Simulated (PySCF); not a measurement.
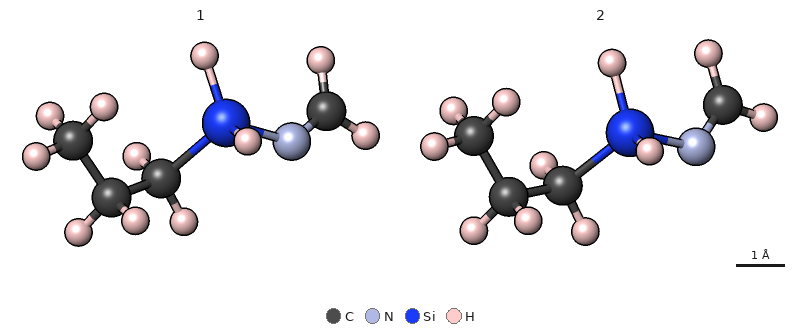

Two geometries of C4H11NSi, drawn at one scale. One is the start of a relaxation, the other its converged end. Style: ball-and-stick. Shown at a tilt.

These are results of PBE0-D3(BJ)/def2-SVP geometry optimisation, gas phase (PySCF), not measurements. 

**Which geometry has the lower energy?**

Structure 2 is the relaxed one. The start comes from GFN2-xTB. An H atom moves most after the best rigid fit: 0.41 Å. By element the largest moves are H 0.41 Å, Si 0.22 Å, N 0.17 Å, C 0.17 Å. Near-neighbour distances that change, for instance: N–Si 1.724 → 1.761 Å, H–Si 1.472 → 1.505 Å, C–Si 1.903 → 1.882 Å, C–H 1.088 → 1.107 Å. Bond angles that change, for instance: C–N–Si 134.8° → 124.9°, N–Si–H 117.0° → 110.8°, N–Si–H 102.1° → 107.3°. Over 11 geometry steps the energy falls by 0.150 eV. Largest force component: 0.96 eV/Å at the start, 0.0051 eV/Å at the end. The run took roughly 2.3 core-minutes on a shared host.
